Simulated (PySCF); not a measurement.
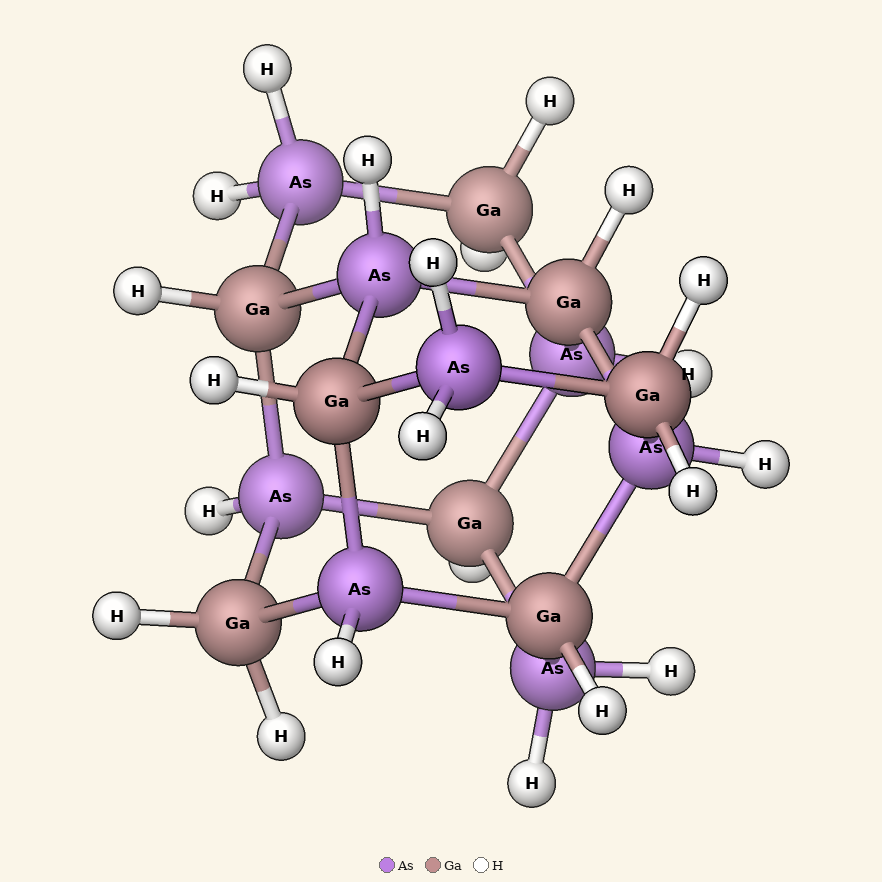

Geometry: a fixed input geometry, not necessarily a minimum. Properties computed with PBE/def2-SVP, gas phase (PySCF 2.14.0). Excitations: vertical, linear response.

Computed properties:

The species is As₈Ga₈H₂₂.
- dipole moment: 0.52 D
- HOMO energy (Kohn–Sham orbital): −5.86 eV
- LUMO energy (Kohn–Sham orbital): −2.32 eV
- HOMO–LUMO gap: 3.54 eV
- mean static polarisability: 489.5 bohr³
- lowest vertical singlet excitation: 3.57 eV
- its oscillator strength: 0.010

Run time: the TDDFT PBE/def2-SVP run behind this (38 atoms in its input) took 2.2 min of wall time on 2 threads of Arm Neoverse N1, with a peak memory of 1.6 GiB. The host was shared with other jobs, which can slow a run.
